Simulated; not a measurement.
H$_{2}$NPSi (SMILES [Si]=NP)

Input file:

```
crystal:
  periodic: [false, false, false]
  atoms:
    - {symbol: N, position_ang: [-1.102777, 0.130651, -0.338233]}
    - {symbol: P, position_ang: [-0.195090, 1.071897, -1.420288]}
    - {symbol: Si, position_ang: [-2.072438, -0.783119, 0.506097]}
    - {symbol: H, position_ang: [1.124771, 0.593629, -1.115219]}
    - {symbol: H, position_ang: [-0.015045, 2.255292, -0.625937]}
basis:
  gaussian:
    orbitals: def2-TZVPD
magnetization:
  spin_polarized: false
hamiltonian:
  xc: pbe0
output:
  forces: true
  orbitals: {seedname: orbitals}
```

Command:

```sh
dft run input.yaml --threads 1 --pin off --max-ram 2610MiB --events-out events.jsonl --progress --plain --runs-dir runs
```

Geometry: B3LYP-D3(BJ)/def2-SVP.

Level of theory: isolated molecule in a Gaussian basis; Kohn-Sham density functional theory, functional PBE0.

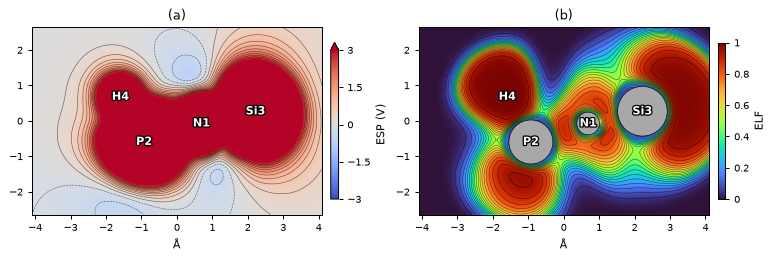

Figure 1. (a) molecular electrostatic potential; (b) electron localisation function on the plane of atoms N1, P2 and H4. Grey discs cover the atomic cores in the ELF map.

Question: Read the bonding off the picture.

Answer: The section cuts through N, P, Si and H sites. Si–N (1.58 Å): the ELF peaks at about 0.85 between the atoms: a polar covalent bond. P–N (1.70 Å): the ELF peaks at about 0.90 between the atoms, as expected for a shared but strongly polarised pair. P–H (1.44 Å): the ELF climbs to about 1 towards the hydrogen, as it does in any bond to H. The ELF also peaks beside P2 and Si3, away from the bonds: lone-pair regions. In this plane, outside the dense part of the molecule, the potential is most negative (−0.7 V) near N1.

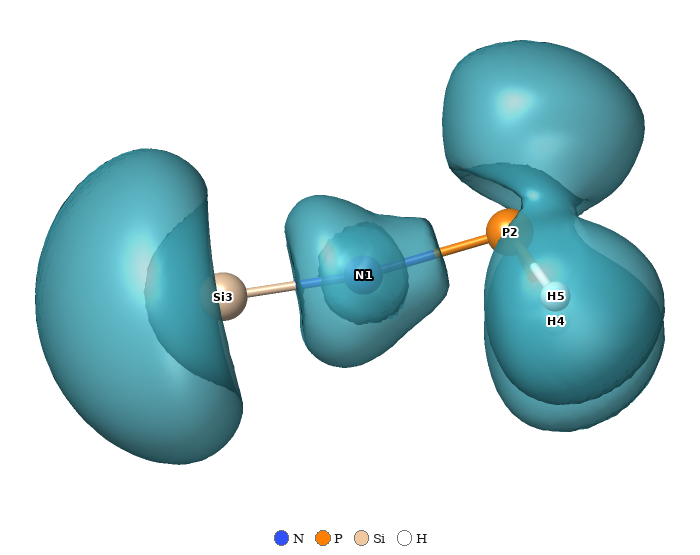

Figure 2. Isosurface of the ELF at 0.75 (cyan), seen from one side. Core shells and regions of very low density are left out.

Question: Identify the bonds, lone pairs and shells in this picture.

Answer: The ELF exceeds this value in one region on N in which the atom's valence shell and bonds are merged, one lobe on Si, pointing away from the bonds (lone pairs) and one joined region spread over several atoms (H, P), in which their bonds and any lone pairs are merged.

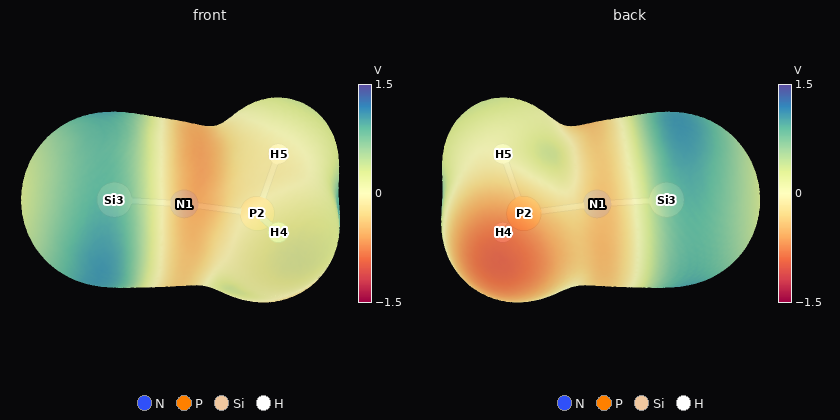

Figure 3. The electrostatic potential painted on the density surface at 0.002 e/bohr³, seen from the front and from behind; the colour scale runs from red (negative) to blue (positive).

Question: Which sites attract a positive test charge, and which a negative one?

Answer: A positive charge is drawn to the negative regions and a negative charge to the positive ones. The most negative region (about −1.0 V) lies over P2, the most positive (about +1.1 V) over Si3.

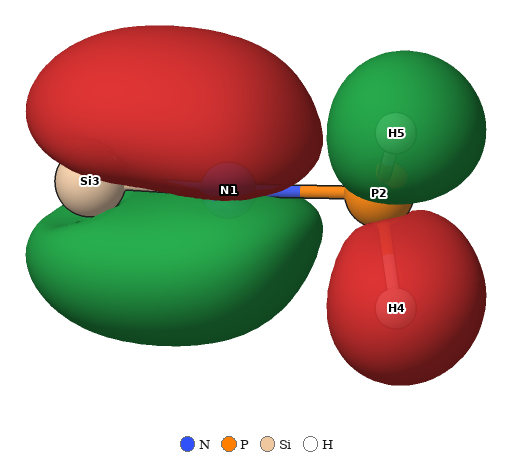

Figure 4. The HOMO−1 at ±0.08 Å⁻³ᐟ² (green and red are the two phases), seen at a tilt.

Question: Where does this orbital lie, and at what energy?

Answer: By Hirshfeld shares it lies mainly on N1 (about 50 %), Si3 (about 25 %), P2 (about 15 %), H4 (about 5 %) and H5 (about 5 %). Its energy is −8.08 eV.

Time and hardware: the run behind this (5 atoms in its input) took 8.7 s of wall time on one thread of Intel Xeon at 2.5 GHz (Skylake/Cascade Lake). The host was shared with other jobs. The program was a development build.
